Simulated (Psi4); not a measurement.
**Single-point calculation of SnH3O**

System: SnH3O, multiplicity 2.
Method: PBE/def2-TZVP, UKS, core potentials def2 (Psi4 1.11).

The geometry comes from this level: PBE0-D4/def2-TZVP.

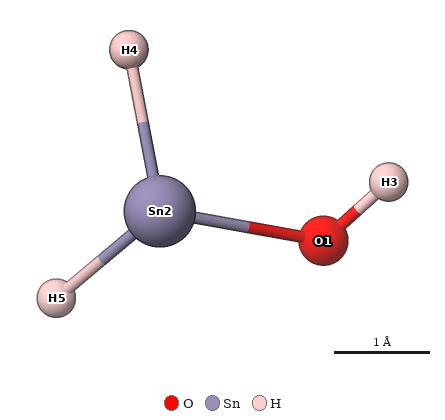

**Figure 1.** The structure (ball-and-stick view, seen at a tilt; atoms are numbered from 1 in the order of the input). Sticks mark near contacts. Bond lengths as drawn: H–O 0.96 Å, H–Sn 1.72 to 1.73 Å and O–Sn 1.98 Å.

## Input (job.py)
```python
import psi4

psi4.set_memory('1600 MB')
psi4.set_num_threads(1)
psi4.set_output_file('run.log', False)

geom = psi4.geometry("""
0 2
O      0.707400    -0.732900     0.861900
Sn     0.104500     0.308800    -0.705500
H      0.368600    -1.631300     0.873200
H     -1.606800     0.061300    -0.845900
H      0.476300     1.920400    -0.224900
symmetry c1
""")

options = {'basis': 'def2-TZVP', 'reference': 'uks', 'scf_type': 'df'}
psi4.set_options(options)

energy_value = psi4.energy("PBE")
print(f'total energy {energy_value:.8f} hartree = {energy_value * 27.211386:.5f} eV')
```

Run on 1 thread of AMD EPYC (Zen 3), 192 GiB of memory available, shared host.

Command:
```bash
python job.py
```

## Output
```
h
    h
    h

    -----------------------------------------------------------------------

    Memory:     1.5 GiB
    Threads:    1
                ecpint, einsums, f̶o̶r̶t̶e̶, gauxc, gcp, g̶d̶m̶a̶, geometric, g̶p̶u̶_̶d̶f̶c̶c̶,
                i̶n̶t̶e̶g̶r̶a̶t̶o̶r̶x̶x̶, i̶p̶i̶, libefp, m̶d̶i̶, m̶p̶2̶d̶, m̶r̶c̶c̶, ooo,
                o̶p̶e̶n̶f̶e̶r̶m̶i̶o̶n̶p̶s̶i̶4̶, pcmsolver, p̶s̶i̶4̶f̶o̶c̶k̶c̶i̶, p̶s̶i̶x̶a̶s̶,
                p̶y̶e̶i̶n̶s̶u̶m̶s̶, r̶e̶s̶p̶, s̶i̶m̶i̶n̶t̶, s̶n̶s̶m̶p̶2̶,
                v̶2̶r̶d̶m̶_̶c̶a̶s̶s̶c̶f̶

   => Loading Basis Set <=

    Name: DEF2-TZVP
    Role: ORBITAL
    Keyword: BASIS

    !!!  WARNING: ECP capability is in beta. Please check occupations closely.  !!!

         ---------------------------------------------------------
                                   SCF
                              UKS Reference
                        1 Threads,   1525 MiB Core
         ---------------------------------------------------------

  ==> Geometry <==

    Molecular point group: c1
    Full point group: C1

    Geometry (in Angstrom), charge = 0, multiplicity = 2:

       Center              X                  Y                   Z               Mass
    ------------   -----------------  -----------------  -----------------  -----------------
         O            0.541285527289    -0.917582980265     1.373013088979    15.994914619570
         SN          -0.061614472711     0.124117019735    -0.194386911021   119.902201630000
         H            0.202485527289    -1.815982980265     1.384313088979     1.007825032230
         H           -1.772914472711    -0.123382980265    -0.334786911021     1.007825032230
         H            0.310185527289     1.735717019735     0.286213088979     1.007825032230

  Running in c1 symmetry.

  Rotational constants: A =      2.67220  B =      0.27124  C =      0.25762 [cm^-1]
  Rotational constants: A =  80110.45078  B =   8131.61568  C =   7723.16888 [MHz]
  Nuclear repulsion =   73.023538425356065

  Charge       = 0
  Multiplicity = 2
  Electrons    = 33
  Nalpha       = 17
  Nbeta        = 16

  ==> Algorithm <==

  SCF Algorithm Type is DF.
  DIIS enabled.
  MOM disabled.
  Fractional occupation disabled.
  Guess Type is SAD.
  Energy threshold   = 1.00e-06
  Density threshold  = 1.00e-06
  Integral threshold = 1.00e-12

  ==> Primary Basis <==

  Basis Set: DEF2-TZVP
    Blend: DEF2-TZVP
    Number of shells: 39
    Number of basis functions: 99
    Number of Cartesian functions: 113
    Spherical Harmonics?: true
    Max angular momentum: 3

  Core potential: DEF2-TZVP
    Number of shells: 4
    Number of ECP primitives: 18
    Number of ECP core electrons: 28
    Max angular momentum: 3

  ==> DFT Potential <==

   => LibXC <=

    Version 7.1.2

   => Composite Functional: PBE <=

    PBE GGA Exchange-Correlation Functional

    Deriv               =              1
    GGA                 =           TRUE
    Meta                =          FALSE

    Exchange Hybrid     =          FALSE
    MP2 Hybrid          =          FALSE

   => Exchange Functionals <=

    1.0000     XC_GGA_X_PBE

   => Correlation Functionals <=

    1.0000     XC_GGA_C_PBE

   => LibXC Density Thresholds  <==

    XC_GGA_C_PBE:  1.00E-12
    XC_GGA_X_PBE:  1.00E-15

   => Molecular Quadrature <=

    Radial Scheme          =       TREUTLER
    Pruning Scheme         =           NONE
    Nuclear Scheme         =       TREUTLER

    Blocking Scheme        =         OCTREE
    BS radius alpha        =              1
    Pruning alpha          =              1
    Radial Points          =             75
    Spherical Points       =            302
    Total Points           =         109529
    Total Blocks           =            888
    Max Points             =            255
    Max Functions          =             99
    Weights Tolerance      =       1.00E-15

   => Loading Basis Set <=

    Name: (DEF2-TZVP AUX)
    Role: JKFIT
    Keyword: DF_BASIS_SCF

  ==> Integral Setup <==

  DFHelper Memory: AOs need 0.029 GiB; user supplied 0.861 GiB.
  SCF_SUBTYPE=INCORE selected. In-core MEM_DF algorithm will be used.
  Using in-core AOs.

  ==> MemDFJK: Density-Fitted J/K Matrices <==

    J tasked:                   Yes
    K tasked:                    No
    wK tasked:                   No
    Memory [MiB]:               882
    Algorithm:                 Core
    Schwarz Cutoff:           1E-12
    Mask sparsity (%):       0.3061
    Fitting Condition:        1E-10

   => Auxiliary Basis Set <=

  Basis Set: (DEF2-TZVP AUX)
    Blend: DEF2-UNIVERSAL-JKFIT
    Number of shells: 89
    Number of basis functions: 349
    Number of Cartesian functions: 462
    Spherical Harmonics?: true
    Max angular momentum: 5

  Cached 100.0% of DFT collocation blocks in 0.256 [GiB].

  Minimum eigenvalue in the overlap matrix is 3.7891319794E-03.
  Reciprocal condition number of the overlap matrix is 7.2898746883E-04.
    Using symmetric orthogonalization.

  ==> Pre-Iterations <==

  SCF Guess: Superposition of Atomic Densities via on-the-fly atomic UHF (no occupation information).

 WARNING: Atomic UHF is not converging! Try casting from a smaller basis or call Rob at CCMST.
   -------------------------
    Irrep   Nso     Nmo
   -------------------------
     A         99      99
   -------------------------
    Total      99      99
   -------------------------

  ==> Iterations <==

                           Total Energy        Delta E     RMS |[F,P]|

   @DF-UKS iter SAD:  -289.92106456318373   -2.89921e+02   0.00000e+00
   @DF-UKS iter   1:  -290.83339595204603   -9.12331e-01   1.02864e-02 DIIS/ADIIS
   @DF-UKS iter   2:  -287.24929221642634    3.58410e+00   2.51140e-02 DIIS/ADIIS
   @DF-UKS iter   3:  -291.11623394776313   -3.86694e+00   5.31956e-03 DIIS/ADIIS
   @DF-UKS iter   4:  -291.22561928508503   -1.09385e-01   2.25186e-03 DIIS/ADIIS
   @DF-UKS iter   5:  -291.24043216130639   -1.48129e-02   5.16103e-04 DIIS/ADIIS
   @DF-UKS iter   6:  -291.24169040944537   -1.25825e-03   2.40494e-04 DIIS/ADIIS
   @DF-UKS iter   7:  -291.24192037768751   -2.29968e-04   4.29455e-05 DIIS
   @DF-UKS iter   8:  -291.24192732770325   -6.95002e-06   7.07110e-06 DIIS
   @DF-UKS iter   9:  -291.24192749710949   -1.69406e-07   2.13315e-06 DIIS
   @DF-UKS iter  10:  -291.24192751559127   -1.84818e-08   8.07193e-07 DIIS
  Energy and wave function converged.

  ==> Post-Iterations <==

   Electrons on quadrature grid:
      Nalpha   =   17.0000034251 ; deviation = 3.425e-06
      Nbeta    =   16.0000031981 ; deviation = 3.198e-06
      Ntotal   =   33.0000066232 ; deviation = 6.623e-06

   @Spin Contamination Metric:   1.480487368E-03
   @S^2 Expected:                7.500000000E-01
   @S^2 Observed:                7.514804874E-01
   @S   Expected:                5.000000000E-01
   @S   Observed:                5.000000000E-01

    Orbital Energies [Eh]
    ---------------------

    Alpha Occupied:

       1A    -18.744711     2A     -4.897346     3A     -3.279840
       4A     -3.277202     5A     -3.275552     6A     -0.960594
       7A     -0.943218     8A     -0.942382     9A     -0.939772
      10A     -0.939266    11A     -0.870624    12A     -0.477525
      13A     -0.393824    14A     -0.308145    15A     -0.291605
      16A     -0.268290    17A     -0.185095

    Alpha Virtual:

      18A     -0.050403    19A     -0.004153    20A      0.010848
      21A      0.047832    22A      0.074779    23A      0.076607
      24A      0.107732    25A      0.139147    26A      0.162035
      27A      0.172933    28A      0.217251    29A      0.269451
      30A      0.302116    31A      0.320816    32A      0.357137
      33A      0.405146    34A      0.480154    35A      0.490992
      36A      0.571442    37A      0.615685    38A      0.628919
      39A      0.632990    40A      0.638242    41A      0.657200
      42A      0.704307    43A      0.720905    44A      0.750823
      45A      0.846427    46A      0.891928    47A      0.914936
      48A      1.026942    49A      1.030912    50A      1.038798
      51A      1.092041    52A      1.107487    53A      1.236382
      54A      1.423018    55A      1.546390    56A      1.562485
      57A      1.622913    58A      1.634787    59A      1.642625
      60A      1.693453    61A      1.809091    62A      2.016036
      63A      2.030622    64A      2.046710    65A      2.124613
      66A      2.175755    67A      2.228385    68A      2.250191
      69A      2.271691    70A      2.282863    71A      2.319518
      72A      2.342876    73A      2.367450    74A      2.546506
      75A      2.554471    76A      2.563297    77A      2.690911
      78A      2.734602    79A      3.031559    80A      3.404027
      81A      3.676518    82A      5.006988    83A      5.021327
      84A      5.057277    85A      5.081399    86A      5.284120
      87A      5.322970    88A      6.046240    89A      6.201039
      90A      6.289818    91A      6.300806    92A      6.576317
      93A      6.843608    94A     36.081815    95A     36.663042
      96A     36.734536    97A     36.805642    98A     42.961915
      99A    113.439397

    Beta Occupied:

       1A    -18.741521     2A     -4.896119     3A     -3.277030
       4A     -3.276487     5A     -3.274965     6A     -0.957420
       7A     -0.940043     8A     -0.937911     9A     -0.936832
      10A     -0.936700    11A     -0.864698    12A     -0.468601
      13A     -0.386330    14A     -0.298304    15A     -0.278354
      16A     -0.260241

    Beta Virtual:

      17A     -0.147069    18A     -0.040938    19A      0.007332
      20A      0.028921    21A      0.053907    22A      0.082243
      23A      0.091922    24A      0.123881    25A      0.154180
      26A      0.171738    27A      0.192418    28A      0.232498
      29A      0.282326    30A      0.313565    31A      0.331627
      32A      0.367663    33A      0.412182    34A      0.487156
      35A      0.494591    36A      0.577400    37A      0.628092
      38A      0.636653    39A      0.654223    40A      0.661230
      41A      0.673332    42A      0.713215    43A      0.740133
      44A      0.761825    45A      0.861203    46A      0.912287
      47A      0.934061    48A      1.040690    49A      1.043285
      50A      1.058117    51A      1.108864    52A      1.118385
      53A      1.240298    54A      1.426420    55A      1.563683
      56A      1.569728    57A      1.633980    58A      1.652301
      59A      1.657752    60A      1.702830    61A      1.816209
      62A      2.023741    63A      2.038467    64A      2.060542
      65A      2.133899    66A      2.183284    67A      2.237047
      68A      2.260323    69A      2.280084    70A      2.291420
      71A      2.324672    72A      2.352297    73A      2.378235
      74A      2.554850    75A      2.565765    76A      2.571672
      77A      2.704561    78A      2.742886    79A      3.038159
      80A      3.413257    81A      3.679655    82A      5.014052
      83A      5.028958    84A      5.066438    85A      5.089903
      86A      5.290321    87A      5.326715    88A      6.052723
      89A      6.212615    90A      6.300770    91A      6.310966
      92A      6.584444    93A      6.847125    94A     36.083172
      95A     36.667793    96A     36.735087    97A     36.806927
      98A     42.965567    99A    113.439914

    Final Occupation by Irrep:
              A
    DOCC [    16 ]
    SOCC [     1 ]
    NA   [    17 ]
    NB   [    16 ]

  @DF-UKS Final Energy:  -291.24192751559127

   => Energetics <=

    Nuclear Repulsion Energy =             73.0235384253560653
    One-Electron Energy =                -627.3784038442902329
    Two-Electron Energy =                 290.7565995603906686
    DFT Exchange-Correlation Energy =     -27.6436616570477298
    Empirical Dispersion Energy =           0.0000000000000000
    VV10 Nonlocal Energy =                  0.0000000000000000
    Total Energy =                       -291.2419275155912715

  UHF NO Occupations:
  HONO-2 :   15  A 1.9998738
  HONO-1 :   16  A 1.9995902
  HONO-0 :   17  A 1.0000000
  LUNO+0 :   18  A 0.0004098
  LUNO+1 :   19  A 0.0001262
  LUNO+2 :   20  A 0.0000843
  LUNO+3 :   21  A 0.0000545

Computation Completed

Properties will be evaluated at   0.000000,   0.000000,   0.000000 [a0]

Properties computed using the SCF density matrix

 Multipole Moments:

 ------------------------------------------------------------------------------------
     Multipole            Electronic (a.u.)      Nuclear  (a.u.)        Total (a.u.)
 ------------------------------------------------------------------------------------

 L = 1.  Multiply by 2.5417464519 to convert [e a0] to [Debye]
 Dipole X            :         -3.5235017            3.2399778           -0.2835239
 Dipole Y            :          8.8352439           -9.0966471           -0.2614032
 Dipole Z            :        -15.6689019           15.1996945           -0.4692074
 Magnitude           :                                                    0.6073491

 ------------------------------------------------------------------------------------

	total time  =          7 seconds =       0.12 minutes
```

## Standard output
```
total energy -291.24192752 hartree = -7925.09651 eV
```

## Summary

```json
{"quantity": "outcome", "value": "converged"}
{"quantity": "total energy", "value": "−291.241928 hartree"}
{"quantity": "basis functions", "value": "99"}
{"quantity": "⟨S²⟩", "value": "0.751"}
{"quantity": "dipole moment", "value": "1.54 D"}
{"quantity": "wall time", "value": "8.1 s"}
{"quantity": "peak memory", "value": "0.49 GiB"}
```
